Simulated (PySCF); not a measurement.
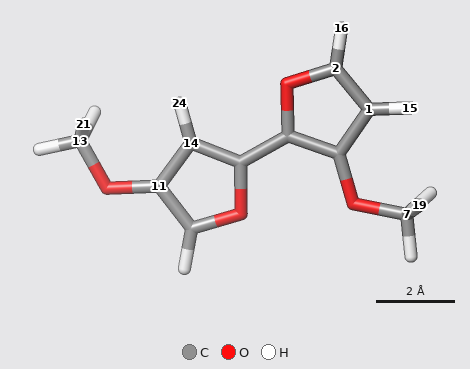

Fig. 1: The input geometry (stick view, seen at a tilt; atoms are numbered from 1 in the order of the input).

# NMR shielding calculation of C10H10O4

The run: NMR shielding calculation of C10H10O4, SMILES COc1coc(-c2occc2OC)c1. Method and program: GIAO PBE0/pcSseg-1 NMR shielding, non-relativistic, gas phase (PySCF 2.14.0).

The geometry comes from this level: GFN2-xTB. Figures and captions count atoms from 1; the log counts them from 0 in places.

### Input file
```
{"job": {"xc": "PBE0", "basis": "pcSseg-1", "kind": "nmr", "pop": false}, "charge": 0, "multiplicity": 1}
C     -2.827346     1.344712    -0.451834
C     -1.922922     2.362124    -0.503382
O     -0.683592     1.923936    -0.247272
C     -0.763945     0.587530    -0.020536
C     -2.081560     0.179234    -0.136975
O     -2.499411    -1.095245     0.029955
C     -3.880743    -1.320263    -0.127456
C      0.433178    -0.140551     0.281999
O      0.373930    -1.464038     0.510324
C      1.631029    -1.882998     0.766762
C      2.506918    -0.831306     0.704797
O      3.844011    -0.936788     0.916756
C      4.576803     0.261766     0.810604
C      1.729315     0.309758     0.388292
H     -3.882048     1.422412    -0.616946
H     -2.041746     3.407730    -0.706731
H     -4.029712    -2.385290     0.040297
H     -4.464355    -0.751130     0.603798
H     -4.215638    -1.060128    -1.137112
H      1.782047    -2.921153     0.974395
H      4.496540     0.690990    -0.193353
H      4.242202     1.000510     1.546059
H      5.613787    -0.002986     1.009371
H      2.051525     1.320939     0.253682
```

The first line tells a small driver script what to run in PySCF; the rest is the geometry in Å.

Run on 1 CPU thread, shared host.

Run as:
```bash
OMP_NUM_THREADS=1 python <driver script> task.json out
```

### The program's output
```
coarse grid: 21408 points
cycle   1  E = -686.8006801447  dE =  3.065e+00  |g| = 8.023e-01  |ddm| = 4.882e+00
cycle   2  E = -686.7051871688  dE =  9.549e-02  |g| = 1.106e+00  |ddm| = 1.713e+00
cycle   3  E = -686.9167123975  dE = -2.115e-01  |g| = 1.452e-01  |ddm| = 1.069e+00
cycle   4  E = -686.9202754494  dE = -3.563e-03  |g| = 5.817e-02  |ddm| = 1.538e-01
cycle   5  E = -686.9209816334  dE = -7.062e-04  |g| = 2.048e-02  |ddm| = 6.600e-02
cycle   6  E = -686.9210667035  dE = -8.507e-05  |g| = 7.524e-03  |ddm| = 2.354e-02
cycle   7  E = -686.9210778092  dE = -1.111e-05  |g| = 2.179e-03  |ddm| = 7.238e-03
cycle   8  E = -686.9210788216  dE = -1.012e-06  |g| = 4.658e-04  |ddm| = 2.134e-03
final grid: 210632 points
cycle   9  E = -687.0464430594  dE = -4.129e-05  |g| = 1.953e-02  |ddm| = 5.559e-02
cycle  10  E = -687.0463418858  dE =  1.012e-04  |g| = 3.099e-02  |ddm| = 3.368e-02
cycle  11  E = -687.0465095221  dE = -1.676e-04  |g| = 2.461e-03  |ddm| = 2.256e-02
cycle  12  E = -687.0465108919  dE = -1.370e-06  |g| = 5.289e-04  |ddm| = 2.493e-03
cycle  13  E = -687.0465109421  dE = -5.020e-08  |g| = 2.190e-04  |ddm| = 6.553e-04
cycle  14  E = -687.0465109520  dE = -9.864e-09  |g| = 5.305e-05  |ddm| = 2.258e-04
cycle  15  E = -687.0465109525  dE = -5.477e-10  |g| = 2.216e-05  |ddm| = 6.382e-05
```

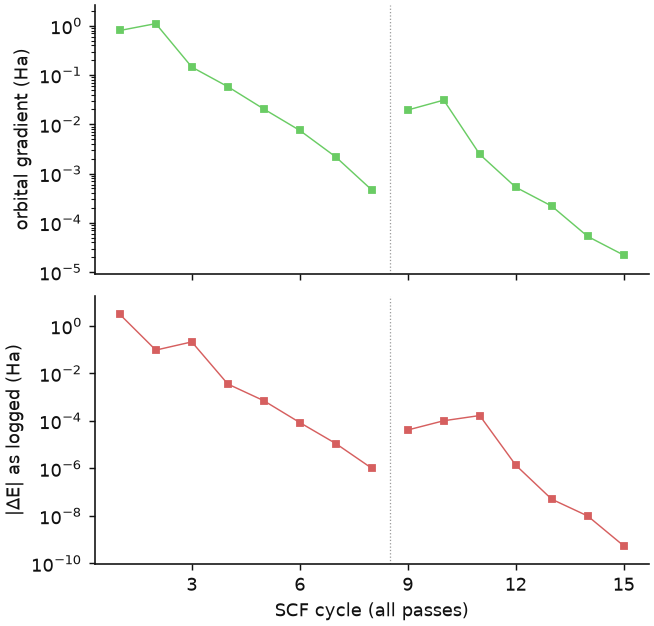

Fig. 2: Convergence of the self-consistent field: orbital gradient and size of the energy change against the SCF cycle. The dotted line marks the change from a coarse to the final integration grid. The first 8 cycles use a coarse grid, the final grid takes over at cycle 9, and the field converges after 15 cycles in all.

```
converged SCF energy = -687.0465109525

GIAO shielding tensors (ppm)
atom      isotropic    diamagn.    paramagn.     s11        s22        s33       span
  0 C       80.844     264.101    -183.258     -0.200     78.664    164.067    164.267
  1 C       43.730     250.280    -206.549    -31.010     52.382    109.820    140.830
  2 O       73.277     397.989    -324.712    -53.818     16.144    257.503    311.321
  3 C       48.590     251.431    -202.841      0.670     41.052    104.047    103.377
  4 C       33.603     256.437    -222.834     -7.029     16.544     91.295     98.324
  5 O      264.091     402.886    -138.795    173.082    292.607    326.583    153.500
  6 C      128.440     241.994    -113.554    101.250    102.538    181.533     80.282
  7 C       35.842     250.745    -214.902    -26.839     34.737     99.628    126.466
  8 O       75.377     398.094    -322.717    -63.454     18.085    271.499    334.953
  9 C       57.573     249.053    -191.480      0.054     64.570    108.096    108.042
 10 C       27.866     267.826    -239.959    -29.493     21.722     91.370    120.863
 11 O      275.927     391.227    -115.300    190.731    313.208    323.842    133.111
 12 C      128.561     243.725    -115.164    102.088    102.690    180.906     78.818
 13 C       89.711     261.557    -171.847     23.440     80.152    165.541    142.100
 14 H       25.347      31.758      -6.411     22.749     25.607     27.685      4.936
 15 H       24.488      29.953      -5.465     21.164     25.417     26.882      5.718
 16 H       27.368      27.728      -0.360     22.660     25.855     33.588     10.927
 17 H       27.847      27.403       0.444     24.451     25.207     33.883      9.432
 18 H       27.846      27.887      -0.041     24.446     25.212     33.881      9.436
 19 H       24.406      31.306      -6.900     21.089     25.566     26.564      5.474
 20 H       27.859      29.235      -1.376     24.397     25.801     33.379      8.983
 21 H       27.862      28.769      -0.907     24.400     25.809     33.377      8.977
 22 H       27.545      25.268       2.277     23.109     25.829     33.697     10.588
 23 H       25.235      37.247     -12.012     20.836     25.190     29.677      8.841
```

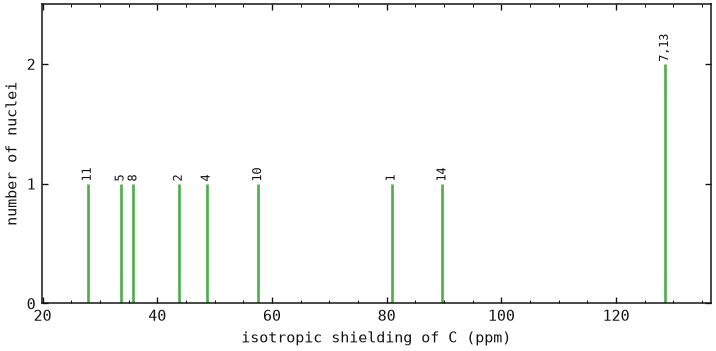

Fig. 3: Isotropic shieldings of the carbon nuclei in this fixed geometry, labelled by atom number; shielding grows to the right, so chemical shift grows to the left. The least shielded is C11 (27.9 ppm), the most shielded C13 (128.6 ppm).

### Summary

```tsv
quantity	value
outcome	converged
total energy	−687.046511 hartree
HOMO	−5.18 eV
LUMO	−0.61 eV
dipole moment	2.60 D
isotropic shielding, C	27.9 to 128.6 ppm
isotropic shielding, O	73.3 to 275.9 ppm
isotropic shielding, H	24.4 to 27.9 ppm
wall time	72 s
peak memory	1.6 GiB
```

Hardware: one thread of Arm Neoverse V2. The machine was shared with other jobs.
